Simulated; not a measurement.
Db²⁺ (Z = 105, 103 electrons); electrons: [Rn] 5f14 6d2 7s1 (high spin). Computed with the in-house radial solver: scalar-relativistic Kohn-Sham, Slater X-alpha with alpha = 0.808, spin-polarised, spherical densities, finite nucleus.

Wanted: the radial spin density.

The curve integrates to 3 unpaired electrons, held by 6d (+2) and 7s (+1). Its largest value, 1.60 electrons/bohr, lies near r = 2.0 bohr. Regions of the opposite sign are negligible.

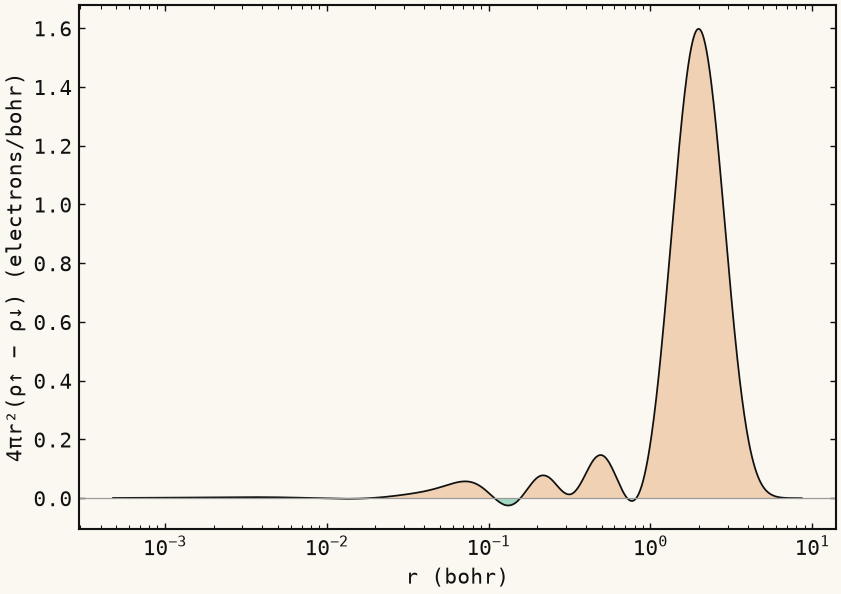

The run behind this took 0.74 s (wall time) on one thread (processor not recorded).
